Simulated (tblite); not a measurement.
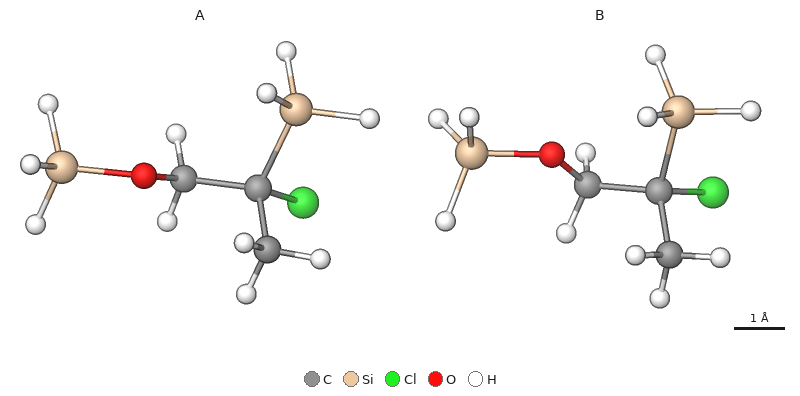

Two geometries of C$_{3}$H$_{11}$ClOSi$_{2}$, drawn at one scale. One is the start of a relaxation, the other its converged end. The picture is a ball-and-stick view, seen face on.

Computed with GFN2-xTB geometry optimisation, gas phase in tblite. 

Which one is relaxed?

Answer. Structure B is the relaxed one. An H atom moves most after the best rigid fit: 1.23 Å. By element the largest moves are H 1.23 Å, O 0.56 Å, Si 0.44 Å, Cl 0.29 Å, C 0.23 Å. Among the contacts that change: O–Si 3.337 → 2.724 Å, O–Si 1.671 → 1.626 Å, H–Si 1.501 → 1.465 Å, C–C 1.555 → 1.518 Å. Bond angles that change, for instance: O–Si–H 109.7° → 98.9°, C–O–Si 118.4° → 128.1°, C–Si–H 110.4° → 105.2°. Groups turn about C–C by about 30°. After 130 geometry steps the energy has fallen by 0.304 eV.

The GFN2-xTB geometry optimisation behind this (18 atoms in its input) took 2 s of wall time on one thread of Arm Neoverse N1, with a peak memory of 0.18 GiB. The host was shared, so the time is rough.
